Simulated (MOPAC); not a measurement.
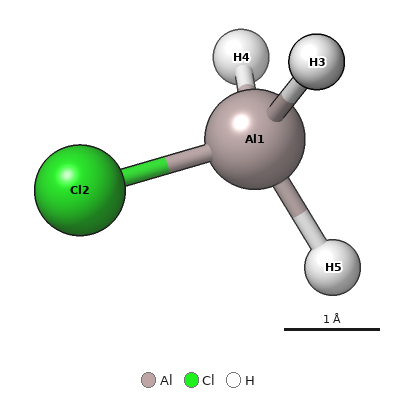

*The input geometry (ball-and-stick view, seen at a tilt; atoms are numbered from 1 in the order of the input). Sticks mark near contacts.*

Bond lengths as drawn: Al–Cl 2.00 Å and Al–H 1.51 to 1.61 Å.

# Run report: AlH3Cl (charge −1), grid calculation

The run: grid calculation of AlH3Cl, charge −1, SMILES [H][Al-]([H])([H])[Cl]. Method and program: AM1, closed shell (MOPAC 23.2.5).

The geometry comes from this level: GFN2-xTB.

Input file (input.mop)
```
AM1 POINT2=4 STEP2=0.1 CHARGE=-1 POINT1=3 STEP1=0.1 GNORM=1 AUX(PRECISION=6) T=10M THREADS=1
[AlClH3]-, AM1
[H][Al-]([H])([H])[Cl]
Al    0.000000  0    0.000000  0    0.000000  0   0   0   0
Cl    2.000000 -1    0.000000  0    0.000000  0   1   0   0
H     1.608741  1  107.021000  1    0.000000  0   1   2   0
H     1.508000 -1  111.568140  1  116.913820  1   1   3   2
H     1.608548  1  111.759070  1 -125.816060  1   1   4   3
```

Hardware: 1 thread of Arm Neoverse V1, 24 GiB of memory available, shared host.

Command:
```bash
mopac input.mop
```

The program's output
```
MOPAC v23.2.5
AM1 CALCULATION RESULTS

 *  AM1        - The AM1 Hamiltonian to be used
 *
 *
 *
 *                 CHARGE ON SYSTEM = -1
 *
 *
 *
 *  STEP1      - FIRST STEP-SIZE IN GRID =   0.10
 *  STEP2      - SECOND STEP-SIZE IN GRID =   0.10
 *  POINT1     - NUMBER OF ROWS IN GRID =  3
 *  POINT2     - NUMBER OF COLUMNS IN GRID =  4
 *  THREADS=1  - MULTI-THREADING NOT USED
 *  GNORM      - EXIT WHEN GRADIENT NORM DROPS BELOW 1.000
 *  AUX        - OUTPUT AUXILIARY INFORMATION
AM1 POINT2=4 STEP2=0.1 CHARGE=-1 POINT1=3 STEP1=0.1 GNORM=1 AUX(PRECISION=6) T=10M THREADS=1
 [AlClH3]-, AM1
 [H][Al-]([H])([H])[Cl]
  ATOM    CHEMICAL      BOND LENGTH      BOND ANGLE     TWIST ANGLE
 NUMBER    SYMBOL       (ANGSTROMS)      (DEGREES)       (DEGREES)
   (I)                     NA:I           NB:NA:I       NC:NB:NA:I       NA    NB    NC
     1      Al          0.00000000       0.0000000       0.0000000        0     0     0
     2      Cl          2.00000000  +    0.0000000       0.0000000        1     0     0
     3       H          1.60874100  *  107.0210000  *    0.0000000        1     2     0
     4       H          1.50800000  +  111.5681400  *  116.9138200  *     1     3     2
     5       H          1.60854800  *  111.7590700  * -125.8160600  *     1     4     3

          CARTESIAN COORDINATES

    NO.       ATOM           X           Y           Z

     1        Al          0.0000      0.0000      0.0000
     2        Cl          2.0000      0.0000      0.0000
     3         H         -0.4709      1.5383      0.0000
     4         H         -0.4447     -0.7159      1.2505
     5         H         -0.4800     -0.7680     -1.3294

           Empirical Formula: H3 Al Cl  =     5 atoms

      MOLECULAR POINT GROUP   :   Cs

      RHF CALCULATION, NO. OF DOUBLY OCCUPIED LEVELS = 7

          DIAGONAL MATRIX USED AS START HESSIAN

 CYCLE:     1 TIME:   0.000 TIME LEFT: 10.00M  GRAD.:    59.007 HEAT: -85.59950
 CYCLE:     2 TIME:   0.000 TIME LEFT: 10.00M  GRAD.:    43.966 HEAT: -88.72515
 CYCLE:     3 TIME:   0.000 TIME LEFT: 10.00M  GRAD.:     8.270 HEAT: -92.19609
 CYCLE:     4 TIME:   0.000 TIME LEFT: 10.00M  GRAD.:     3.308 HEAT: -92.29569
 CYCLE:     5 TIME:   0.000 TIME LEFT: 10.00M  GRAD.:     2.824 HEAT: -92.32036
 CYCLE:     6 TIME:   0.000 TIME LEFT: 10.00M  GRAD.:     1.089 HEAT: -92.38937
 CYCLE:     7 TIME:   0.000 TIME LEFT: 10.00M  GRAD.:     0.838 HEAT: -92.39345

     GRADIENT =  0.83790 IS LESS THAN CUTOFF =  1.00000

 :         2.00000         1.50800           -92.393451         1   11
 RESTART FILE WRITTEN,      TIME LEFT: 10.00M  GRAD.:     1.662 HEAT: -89.66235
 RESTART FILE WRITTEN,      TIME LEFT: 10.00M  GRAD.:     0.649 HEAT: -89.67618

     GRADIENT =  0.64856 IS LESS THAN CUTOFF =  1.00000

 :         2.00000         1.60800           -89.676186         2   10
 RESTART FILE WRITTEN,      TIME LEFT: 10.00M  GRAD.:     2.381 HEAT: -84.53508
 RESTART FILE WRITTEN,      TIME LEFT: 10.00M  GRAD.:     1.090 HEAT: -84.56207
 RESTART FILE WRITTEN,      TIME LEFT: 10.00M  GRAD.:     0.635 HEAT: -84.56710

     GRADIENT =  0.63510 IS LESS THAN CUTOFF =  1.00000

 :         2.00000         1.70800           -84.567099         3    9
 RESTART FILE WRITTEN,      TIME LEFT: 10.00M  GRAD.:     1.973 HEAT: -77.58496
 RESTART FILE WRITTEN,      TIME LEFT: 10.00M  GRAD.:     0.574 HEAT: -77.60924

     GRADIENT =  0.57389 IS LESS THAN CUTOFF =  1.00000

 :         2.00000         1.80800           -77.609244         4    8
 RESTART FILE WRITTEN,      TIME LEFT: 10.00M  GRAD.:     3.062 HEAT: -78.92037
 RESTART FILE WRITTEN,      TIME LEFT: 10.00M  GRAD.:     1.245 HEAT: -79.00090
 RESTART FILE WRITTEN,      TIME LEFT: 10.00M  GRAD.:     0.743 HEAT: -79.00494

     GRADIENT =  0.74281 IS LESS THAN CUTOFF =  1.00000

 :         2.10000         1.80800           -79.004942         5    7
 RESTART FILE WRITTEN,      TIME LEFT: 10.00M  GRAD.:     1.841 HEAT: -86.07307
 RESTART FILE WRITTEN,      TIME LEFT: 10.00M  GRAD.:     0.371 HEAT: -86.09109

     GRADIENT =  0.37072 IS LESS THAN CUTOFF =  1.00000

 :         2.10000         1.70800           -86.091096         6    6
 RESTART FILE WRITTEN,      TIME LEFT: 10.00M  GRAD.:     1.801 HEAT: -91.30854
 RESTART FILE WRITTEN,      TIME LEFT: 10.00M  GRAD.:     0.223 HEAT: -91.32692

     GRADIENT =  0.22304 IS LESS THAN CUTOFF =  1.00000

 :         2.10000         1.60800           -91.326925         7    5
 RESTART FILE WRITTEN,      TIME LEFT: 10.00M  GRAD.:     1.803 HEAT: -94.15830
 RESTART FILE WRITTEN,      TIME LEFT: 10.00M  GRAD.:     0.312 HEAT: -94.17702

     GRADIENT =  0.31216 IS LESS THAN CUTOFF =  1.00000

 :         2.10000         1.50800           -94.177019         8    4
 RESTART FILE WRITTEN,      TIME LEFT: 10.00M  GRAD.:     2.912 HEAT: -96.67155
 RESTART FILE WRITTEN,      TIME LEFT: 10.00M  GRAD.:     0.995 HEAT: -96.75301

     GRADIENT =  0.99489 IS LESS THAN CUTOFF =  1.00000

 :         2.20000         1.50800           -96.753019         9    3
 RESTART FILE WRITTEN,      TIME LEFT: 10.00M  GRAD.:     1.970 HEAT: -93.78286
 RESTART FILE WRITTEN,      TIME LEFT: 10.00M  GRAD.:     0.497 HEAT: -93.80306

     GRADIENT =  0.49672 IS LESS THAN CUTOFF =  1.00000

 :         2.20000         1.60800           -93.803060        10    2
 RESTART FILE WRITTEN,      TIME LEFT: 10.00M  GRAD.:     1.705 HEAT: -88.45036
 RESTART FILE WRITTEN,      TIME LEFT: 10.00M  GRAD.:     0.189 HEAT: -88.46770

     GRADIENT =  0.18892 IS LESS THAN CUTOFF =  1.00000

 :         2.20000         1.70800           -88.467702        11    1
 RESTART FILE WRITTEN,      TIME LEFT: 10.00M  GRAD.:     1.562 HEAT: -81.26643
 RESTART FILE WRITTEN,      TIME LEFT: 10.00M  GRAD.:     0.266 HEAT: -81.28199

     GRADIENT =  0.26613 IS LESS THAN CUTOFF =  1.00000

 :         2.20000         1.80800           -81.281990        12    0

       FIRST VARIABLE   SECOND VARIABLE FUNCTION
 :         2.00000         1.50800      -92.393451
 AM1 POINT2=4 STEP2=0.1 CHARGE=-1 POINT1=3 STEP1=0.1 GNORM=1 AUX(PRECISION=6) T=10M THREADS=1
 [AlClH3]-, AM1
 [H][Al-]([H])([H])[Cl]
 Al     0.00000000 +0    0.0000000 +0    0.0000000 +0     0     0     0
 Cl     2.00000000 -1    0.0000000 +0    0.0000000 +0     1     0     0
  H     1.46068987 +1  109.8778289 +1    0.0000000 +0     1     2     0
  H     1.50800000 -1  108.9187544 +1  119.2914959 +1     1     3     2
  H     1.45901116 +1  108.9560751 +1 -120.2936415 +1     1     4     3

       FIRST VARIABLE   SECOND VARIABLE FUNCTION
 :         2.00000         1.60800      -89.676186
 AM1 POINT2=4 STEP2=0.1 CHARGE=-1 POINT1=3 STEP1=0.1 GNORM=1 AUX(PRECISION=6) T=10M THREADS=1
 [AlClH3]-, AM1
 [H][Al-]([H])([H])[Cl]
 Al     0.00000000 +0    0.0000000 +0    0.0000000 +0     0     0     0
 Cl     2.00000000 -1    0.0000000 +0    0.0000000 +0     1     0     0
  H     1.45946767 +1  110.5572479 +1    0.0000000 +0     1     2     0
  H     1.60800000 -1  108.4683812 +1  119.4117350 +1     1     3     2
  H     1.45900168 +1  108.3909778 +1 -119.5692299 +1     1     4     3

       FIRST VARIABLE   SECOND VARIABLE FUNCTION
 :         2.00000         1.70800      -84.567099
 AM1 POINT2=4 STEP2=0.1 CHARGE=-1 POINT1=3 STEP1=0.1 GNORM=1 AUX(PRECISION=6) T=10M THREADS=1
 [AlClH3]-, AM1
 [H][Al-]([H])([H])[Cl]
 Al     0.00000000 +0    0.0000000 +0    0.0000000 +0     0     0     0
 Cl     2.00000000 -1    0.0000000 +0    0.0000000 +0     1     0     0
  H     1.45749948 +1  111.3322398 +1    0.0000000 +0     1     2     0
  H     1.70800000 -1  107.9554854 +1  118.4685003 +1     1     3     2
  H     1.45667593 +1  107.5751050 +1 -119.7596207 +1     1     4     3

       FIRST VARIABLE   SECOND VARIABLE FUNCTION
 :         2.00000         1.80800      -77.609244
 AM1 POINT2=4 STEP2=0.1 CHARGE=-1 POINT1=3 STEP1=0.1 GNORM=1 AUX(PRECISION=6) T=10M THREADS=1
 [AlClH3]-, AM1
 [H][Al-]([H])([H])[Cl]
 Al     0.00000000 +0    0.0000000 +0    0.0000000 +0     0     0     0
 Cl     2.00000000 -1    0.0000000 +0    0.0000000 +0     1     0     0
  H     1.45515266 +1  111.5429151 +1    0.0000000 +0     1     2     0
  H     1.80800000 -1  107.6094425 +1  117.2428072 +1     1     3     2
  H     1.45486762 +1  107.0740408 +1 -120.3093290 +1     1     4     3

       FIRST VARIABLE   SECOND VARIABLE FUNCTION
 :         2.10000         1.50800      -94.177019
 AM1 POINT2=4 STEP2=0.1 CHARGE=-1 POINT1=3 STEP1=0.1 GNORM=1 AUX(PRECISION=6) T=10M THREADS=1
 [AlClH3]-, AM1
 [H][Al-]([H])([H])[Cl]
 Al     0.00000000 +0    0.0000000 +0    0.0000000 +0     0     0     0
 Cl     2.10000000 -1    0.0000000 +0    0.0000000 +0     1     0     0
  H     1.45608497 +1  108.5551349 +1    0.0000000 +0     1     2     0
  H     1.50800000 -1  110.1147077 +1  118.2337697 +1     1     3     2
  H     1.45664406 +1  110.2868829 +1 -122.9103166 +1     1     4     3

       FIRST VARIABLE   SECOND VARIABLE FUNCTION
 :         2.10000         1.60800      -91.326925
 AM1 POINT2=4 STEP2=0.1 CHARGE=-1 POINT1=3 STEP1=0.1 GNORM=1 AUX(PRECISION=6) T=10M THREADS=1
 [AlClH3]-, AM1
 [H][Al-]([H])([H])[Cl]
 Al     0.00000000 +0    0.0000000 +0    0.0000000 +0     0     0     0
 Cl     2.10000000 -1    0.0000000 +0    0.0000000 +0     1     0     0
  H     1.45442605 +1  109.0098796 +1    0.0000000 +0     1     2     0
  H     1.60800000 -1  109.5850803 +1  117.4432646 +1     1     3     2
  H     1.45423500 +1  109.6050415 +1 -123.1863137 +1     1     4     3

       FIRST VARIABLE   SECOND VARIABLE FUNCTION
 :         2.10000         1.70800      -86.091096
 AM1 POINT2=4 STEP2=0.1 CHARGE=-1 POINT1=3 STEP1=0.1 GNORM=1 AUX(PRECISION=6) T=10M THREADS=1
 [AlClH3]-, AM1
 [H][Al-]([H])([H])[Cl]
 Al     0.00000000 +0    0.0000000 +0    0.0000000 +0     0     0     0
 Cl     2.10000000 -1    0.0000000 +0    0.0000000 +0     1     0     0
  H     1.45315057 +1  109.4864366 +1    0.0000000 +0     1     2     0
  H     1.70800000 -1  109.0892934 +1  116.6360037 +1     1     3     2
  H     1.45163588 +1  108.9269288 +1 -123.4442404 +1     1     4     3

       FIRST VARIABLE   SECOND VARIABLE FUNCTION
 :         2.10000         1.80800      -79.004942
 AM1 POINT2=4 STEP2=0.1 CHARGE=-1 POINT1=3 STEP1=0.1 GNORM=1 AUX(PRECISION=6) T=10M THREADS=1
 [AlClH3]-, AM1
 [H][Al-]([H])([H])[Cl]
 Al     0.00000000 +0    0.0000000 +0    0.0000000 +0     0     0     0
 Cl     2.10000000 -1    0.0000000 +0    0.0000000 +0     1     0     0
  H     1.45259025 +1  110.0260212 +1    0.0000000 +0     1     2     0
  H     1.80800000 -1  108.6057252 +1  115.9037297 +1     1     3     2
  H     1.44955285 +1  108.2437954 +1 -123.5499509 +1     1     4     3

       FIRST VARIABLE   SECOND VARIABLE FUNCTION
 :         2.20000         1.50800      -96.753019
 AM1 POINT2=4 STEP2=0.1 CHARGE=-1 POINT1=3 STEP1=0.1 GNORM=1 AUX(PRECISION=6) T=10M THREADS=1
 [AlClH3]-, AM1
 [H][Al-]([H])([H])[Cl]
 Al     0.00000000 +0    0.0000000 +0    0.0000000 +0     0     0     0
 Cl     2.20000000 -1    0.0000000 +0    0.0000000 +0     1     0     0
  H     1.45215335 +1  107.1394706 +1    0.0000000 +0     1     2     0
  H     1.50800000 -1  111.0192877 +1  116.7341424 +1     1     3     2
  H     1.45420131 +1  111.4023885 +1 -125.9427890 +1     1     4     3

       FIRST VARIABLE   SECOND VARIABLE FUNCTION
 :         2.20000         1.60800      -93.803060
 AM1 POINT2=4 STEP2=0.1 CHARGE=-1 POINT1=3 STEP1=0.1 GNORM=1 AUX(PRECISION=6) T=10M THREADS=1
 [AlClH3]-, AM1
 [H][Al-]([H])([H])[Cl]
 Al     0.00000000 +0    0.0000000 +0    0.0000000 +0     0     0     0
 Cl     2.20000000 -1    0.0000000 +0    0.0000000 +0     1     0     0
  H     1.45083852 +1  107.5594925 +1    0.0000000 +0     1     2     0
  H     1.60800000 -1  110.6007388 +1  115.8817290 +1     1     3     2
  H     1.45137322 +1  110.8240133 +1 -126.5162566 +1     1     4     3

       FIRST VARIABLE   SECOND VARIABLE FUNCTION
 :         2.20000         1.70800      -88.467702
 AM1 POINT2=4 STEP2=0.1 CHARGE=-1 POINT1=3 STEP1=0.1 GNORM=1 AUX(PRECISION=6) T=10M THREADS=1
 [AlClH3]-, AM1
 [H][Al-]([H])([H])[Cl]
 Al     0.00000000 +0    0.0000000 +0    0.0000000 +0     0     0     0
 Cl     2.20000000 -1    0.0000000 +0    0.0000000 +0     1     0     0
  H     1.44964048 +1  108.0928630 +1    0.0000000 +0     1     2     0
  H     1.70800000 -1  110.1284686 +1  115.2035877 +1     1     3     2
  H     1.44904868 +1  110.1763115 +1 -126.6845754 +1     1     4     3

       FIRST VARIABLE   SECOND VARIABLE FUNCTION
 :         2.20000         1.80800      -81.281990
 AM1 POINT2=4 STEP2=0.1 CHARGE=-1 POINT1=3 STEP1=0.1 GNORM=1 AUX(PRECISION=6) T=10M THREADS=1
 [AlClH3]-, AM1
 [H][Al-]([H])([H])[Cl]
 Al     0.00000000 +0    0.0000000 +0    0.0000000 +0     0     0     0
 Cl     2.20000000 -1    0.0000000 +0    0.0000000 +0     1     0     0
  H     1.44827866 +1  108.5992454 +1    0.0000000 +0     1     2     0
  H     1.80800000 -1  109.6472534 +1  114.5708915 +1     1     3     2
  H     1.44733505 +1  109.5418863 +1 -126.7821617 +1     1     4     3

          HORIZONTAL: VARYING SECOND PARAMETER,
          VERTICAL:   VARYING FIRST PARAMETER

          WHOLE OF GRID, SUITABLE FOR PLOTTING

           1.508   1.608   1.708   1.808
   2.000 -92.393 -89.676 -84.567 -77.609
   2.100 -94.177 -91.327 -86.091 -79.005
   2.200 -96.753 -93.803 -88.468 -81.282

 *                    *
 * JOB ENDED NORMALLY *
 *                    *

 TOTAL JOB TIME:             0.04 SECONDS

 == MOPAC DONE ==
```

Summary

```json
{"quantity": "outcome", "value": "converged"}
{"quantity": "basis functions", "value": "11"}
{"quantity": "peak memory", "value": "0.075 GiB"}
```

Notes

MOPAC's energies along a path are heats of formation.
